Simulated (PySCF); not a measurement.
# C2H6S: excited-state calculation

System: C2H6S, SMILES CSC.
Method: TDDFT PBE0/def2-TZVPD, vertical, gas phase, core orbitals frozen in the response (PySCF 2.14.0).

The geometry comes from this level: PBE0-D3(BJ)/def2-TZVP.

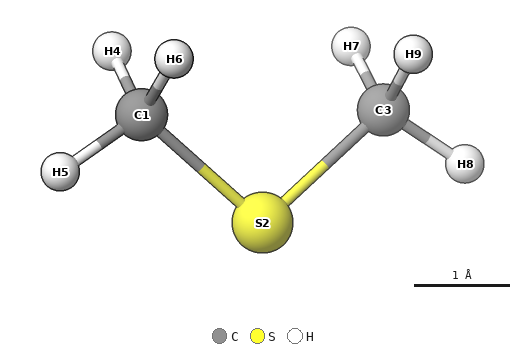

The structure (ball-and-stick view, seen at a tilt; atoms are numbered from 1 in the order of the input).

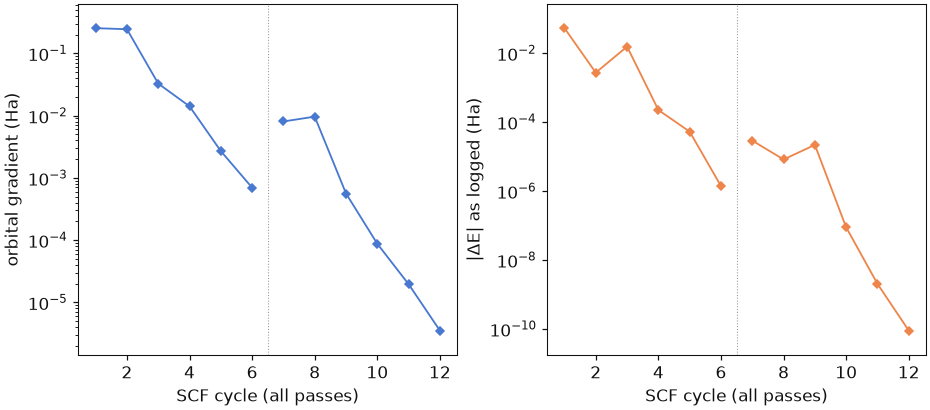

Convergence of the self-consistent field: orbital gradient and size of the energy change against the SCF cycle. The dotted line marks the change from a coarse to the final integration grid. The first 6 cycles use a coarse grid, the final grid takes over at cycle 7, and the field converges after 12 cycles in all.

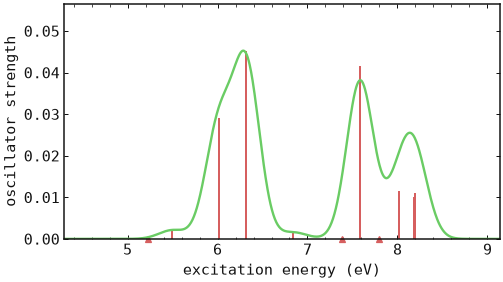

Computed excitations as sticks (degenerate states added up, dark ones marked on the axis), with a Gaussian envelope of 0.35 eV full width at half maximum, scaled to the tallest. Of the 12 states the lowest lies at 5.23 eV (f = 0.000); the strongest line is at 6.32 eV, or 196 nm (f = 0.045).

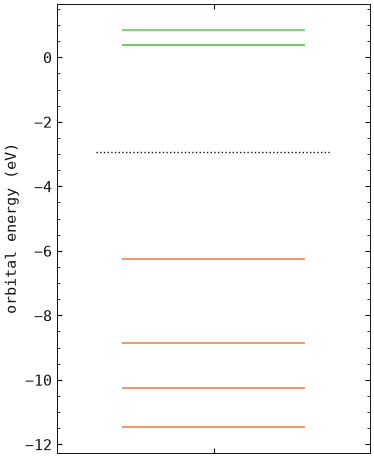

Orbital energies near the frontier; the dotted line parts filled from empty levels, and levels within 0.02 eV of each other stand side by side. Highest filled −6.27 eV, lowest empty 0.37 eV, 6.64 eV apart.

The input that produced these results follows, with the program's output.

Input file
```
{"job": {"kind": "uv", "xc": "PBE0", "basis": "def2-TZVPD", "nstates": 12, "ntriplets": 4}, "charge": 0, "multiplicity": 1}
C      1.269735     0.159451     0.758185
S      0.013508     0.253583    -0.520637
C     -1.296159    -0.668395     0.289939
H      1.550066    -0.876151     0.961017
H      2.145999     0.693645     0.389968
H      0.930840     0.635673     1.680451
H     -0.985924    -1.694228     0.498859
H     -2.145320    -0.691900    -0.393547
H     -1.605907    -0.182269     1.217266
```

The first line tells a small driver script what to run in PySCF; the rest is the geometry in Å.

What the program printed
```
coarse grid: 7520 points
cycle   1  E = -477.8010055958  dE =  5.242e-02  |g| = 2.533e-01  |ddm| = 2.246e+00
cycle   2  E = -477.8036911021  dE = -2.686e-03  |g| = 2.436e-01  |ddm| = 5.003e-01
cycle   3  E = -477.8190031455  dE = -1.531e-02  |g| = 3.264e-02  |ddm| = 1.931e-01
cycle   4  E = -477.8192245107  dE = -2.214e-04  |g| = 1.407e-02  |ddm| = 4.318e-02
cycle   5  E = -477.8192767147  dE = -5.220e-05  |g| = 2.686e-03  |ddm| = 1.455e-02
cycle   6  E = -477.8192780904  dE = -1.376e-06  |g| = 6.946e-04  |ddm| = 3.736e-03
final grid: 66400 points
cycle   7  E = -477.8148675875  dE = -2.867e-05  |g| = 8.038e-03  |ddm| = 1.030e-01
cycle   8  E = -477.8148594446  dE =  8.143e-06  |g| = 9.608e-03  |ddm| = 1.170e-02
cycle   9  E = -477.8148809937  dE = -2.155e-05  |g| = 5.599e-04  |ddm| = 6.935e-03
cycle  10  E = -477.8148810809  dE = -8.725e-08  |g| = 8.719e-05  |ddm| = 6.160e-04
cycle  11  E = -477.8148810829  dE = -2.007e-09  |g| = 1.955e-05  |ddm| = 1.170e-04
cycle  12  E = -477.8148810830  dE = -8.845e-11  |g| = 3.520e-06  |ddm| = 2.627e-05
converged SCF energy = -477.8148810830

Static polarisability (au): isotropic 49.200, principal 42.195 48.517 56.890

Singlet excitations
state   eV       nm        f      main configurations
  1   5.2327    236.9   0.00000   H->L+1 0.93
  2   5.4986    225.5   0.00229   H->L 0.98
  3   6.0130    206.2   0.02918   H->L+2 0.97
  4   6.3195    196.2   0.04526   H->L+3 1.00
  5   6.8437    181.2   0.00001   H->L+5 0.71, H->L+6 0.21
  6   6.8446    181.1   0.00169   H->L+4 0.96
  7   7.3822    168.0   0.00000   H->L+6 0.73, H->L+5 0.25
  8   7.5848    163.5   0.04155   H->L+7 0.98
  9   7.7984    159.0   0.00002   H->L+8 0.97
 10   8.0129    154.7   0.01155   H-1->L+1 0.66, H->L+11 0.18, H->L+10 0.13
 11   8.1790    151.6   0.01000   H-1->L 0.96
 12   8.1982    151.2   0.01102   H->L+9 0.98

Triplet excitations (Tamm-Dancoff, eV): 4.7833 5.3207 5.6444 6.1851
```

Summary

| quantity | value |
| --- | --- |
| outcome | converged |
| total energy | −477.814881 hartree |
| HOMO | −6.27 eV |
| LUMO | 0.37 eV |
| dipole moment | 1.62 D |
| mean polarisability | 49.20 a.u. |
| lowest singlet excitation | 5.23 eV |
| hardware | 4 threads of Intel Xeon (Sapphire Rapids), 64 GiB of memory available, shared host |
| wall time | 10 s (CPU time 23 s) |
| peak memory | 0.7 GiB |
